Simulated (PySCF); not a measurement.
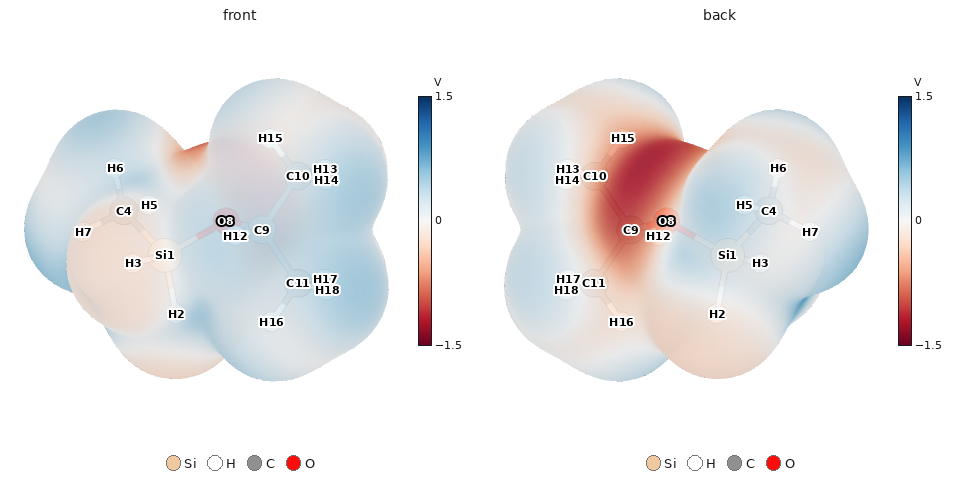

*C$_{4}$H$_{12}$OSi (SMILES [H][Si]([H])(C)OC(C)C). The molecular electrostatic potential painted on the density surface at 0.001 e/bohr³, seen from the front and from behind; the colour scale runs from red (negative) to blue (positive).*

Geometry: PBE0-D3(BJ)/def2-SVP.

Theory: PySCF, PBE0/pcSseg-1, SCF density, gas phase, non-relativistic.

Input file:

```
{"job": {"kind": "nmr", "xc": "PBE0", "basis": "pcSseg-1"}, "charge": 0, "multiplicity": 1}
Si     0.327839     1.597922     0.410561
H      0.463703     1.635540     1.902752
H      1.702401     1.744627    -0.174110
C     -0.810381     2.958826    -0.160252
H     -1.816012     2.821926     0.265590
H     -0.897243     2.959862    -1.257117
H     -0.431407     3.941689     0.160724
O     -0.326498     0.154342    -0.104301
C      0.362364    -1.073165    -0.237271
C     -0.417454    -1.935044    -1.210443
C      0.538995    -1.738052     1.117839
H      1.367189    -0.879344    -0.666818
H     -1.422806    -2.139472    -0.810787
H      0.092141    -2.894210    -1.386424
H     -0.531395    -1.415587    -2.172735
H      1.125228    -1.102751     1.799727
H     -0.443940    -1.918111     1.580446
H      1.060966    -2.702059     1.020359
```

Run with:

```sh
OMP_NUM_THREADS=1 python probes_run.py task.json out
```

Which sites attract a positive test charge, and which a negative one?

A positive charge is drawn to the negative regions and a negative charge to the positive ones. The most negative region (about −1.2 V) lies over O8, the most positive (about +0.7 V) over Si1. O8 is a likely acceptor of a hydrogen bond.

Time and hardware: the PBE0/pcSseg-1 NMR shielding run behind this (18 atoms in its input) needed 31 s on one thread of Arm Neoverse V1, with a peak memory of 1 GiB. The host was shared with other jobs, which can slow a run.
